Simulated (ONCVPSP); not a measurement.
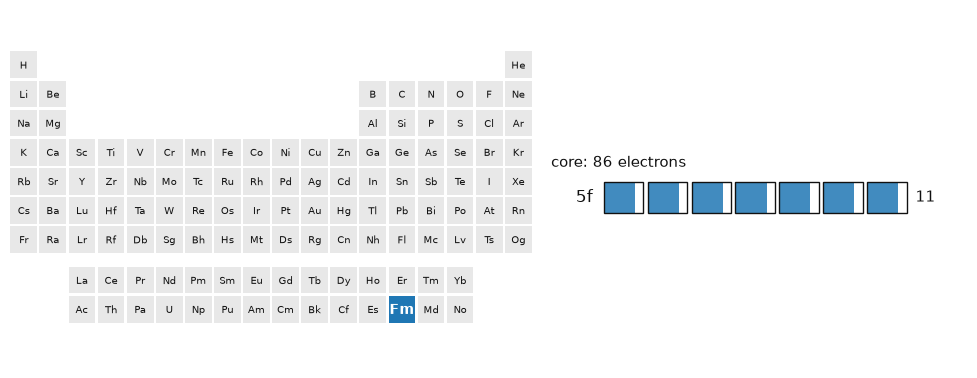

Figure 1. Left, the place of fermium in the periodic table; right, the valence shells of the reference configuration: a box for each of the 2l + 1 orbitals, shaded by the share of the shell that is filled, with the electron count at the right.

# Run report: Fm, pseudopotential generation

System: fermium (Fm, Z = 100), core [Rn], reference valence 5f11 (an ion of charge +3), valence charge 14.
Method: ONCV potential, PBEsol, scalar-relativistic, made with ONCVPSP 4.0.1.

**The input**
```
# ATOM AND REFERENCE CONFIGURATION
# atsym  z   nc   nv     iexc    psfile
  Fm 100.00   15    1  -116133      upf
#
#   n    l    f
    1    0    2.00
    2    0    2.00
    2    1    6.00
    3    0    2.00
    3    1    6.00
    3    2   10.00
    4    0    2.00
    4    1    6.00
    4    2   10.00
    4    3   14.00
    5    0    2.00
    5    1    6.00
    5    2   10.00
    6    0    2.00
    6    1    6.00
    5    3   11.00
#
# PSEUDOPOTENTIAL AND OPTIMIZATION
# lmax
    3
#
#   l,   rc,      ep,       ncon, nbas, qcut
    0    1.60    0.13    3    7    5.20
    1    2.00    0.08    3    7    4.90
    2    1.20    0.15    4    8    8.10
    3    1.30    0.00    4    8   11.60
#
# LOCAL POTENTIAL
# lloc, lpopt,  rc(5),   dvloc0
    4    5    0.75    0.00
#
# VANDERBILT-KLEINMAN-BYLANDER PROJECTORs
# l, nproj, debl
    0    2    3.20
    1    3    2.60
    2    1    0.50
    3    2    2.70
#
# MODEL CORE CHARGE
# icmod, fcfact, rcfact
    1    0.15    0.00
#
# LOG DERIVATIVE ANALYSIS
# epsh1, epsh2, depsh
   -3.00    5.00    0.02
#
# OUTPUT GRID
# rlmax, drl
    6.00    0.01
#
# TEST CONFIGURATIONS
# ncnf
    4
# nvcnf
#   n    l    f
    2
    5    3   12.00
    7    0    2.00
#
    2
    5    3   12.00
    7    0    1.00
#
    1
    5    3   12.00
#
    1
    5    3   13.00
#
```

Command:
```bash
oncvpsp.x < Fm.dat > Fm.out
```

**Output (extracts)**
```
ONCVPSP  (Optimized Norm-Conservinng Vanderbilt PSeudopotential)
scalar-relativistic version 4.0.1

#   n    l    f        energy (Ha)
    1    0    2.00    -5.2544115E+03
    2    0    2.00    -1.0161734E+03
    2    1    6.00    -8.1479606E+02
    3    0    2.00    -2.6399021E+02
    3    1    6.00    -2.0922658E+02
    3    2   10.00    -1.6820151E+02
    4    0    2.00    -7.1192259E+01
    4    1    6.00    -5.3396115E+01
    4    2   10.00    -3.7770415E+01
    4    3   14.00    -2.1963331E+01
    5    0    2.00    -1.7214192E+01
    5    1    6.00    -1.1505035E+01
    5    2   10.00    -6.1485894E+00
    6    0    2.00    -3.2947994E+00
    6    1    6.00    -1.9530011E+00
    5    3   11.00    -1.2814541E+00

Reference configufation results
  iterations    24
  all-electron total energy (Ha)   -3.47238714D+04

Begin loop to  construct optimized pseudo wave functions
and semi-local pseudopoentials for all angular momenta

   Wellstate for l =  0  n =  8
     eigenvalue =   0.1300
     asymptotic potential =   0.6300
     half-point radius =  2.8936

   Wellstate for l =  0  n = 10
     eigenvalue =   3.3300
     asymptotic potential =   3.8300
     half-point radius =  3.6339

Calculating optimized projector #   1

 for l=   0

    Fraction of norm inside rc  0.028498
    Optimizing pswf for qcut=   5.21 a_B^-1,  ecut=  13.55 Ha
    Residual kinetic energy error=  4.60D-04 Ha
 ERROR pspot:  first pseudo wave function has node,          program will stop
 ERROR pspot: try changing psp parameters for this l
```

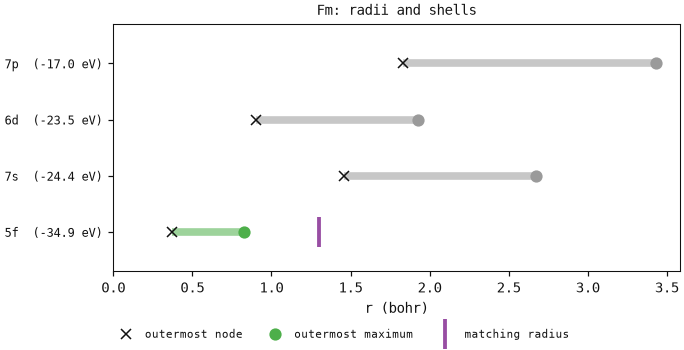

Figure 2. Outer shells of the all-electron reference atom: each bar runs from the outermost node (or the nucleus) to the outermost maximum of u(r); the tick is the radius chosen for the pseudo-wave. Shells without a tick have no pseudo-wave of their own. Levels, nodes and maxima are from ld1.x, scalar-relativistic.

- Radii against the shells: 5f: 1.30 bohr, outside the maximum.

**Outcome**

- outcome: ended with an error
- hardware: 1 CPU thread, shared host

**Diagnosis**

The generator stopped with the message “ERROR pspot: first pseudo wave function has node, program will stop”. In words: the optimised pseudo-wave of the first projector has a node, so the radial equation cannot be inverted for a potential. It was at work on the s channel when it stopped.

Time and hardware: the ONCVPSP run behind this lasted 0.32 s of wall time on one thread (processor not recorded).
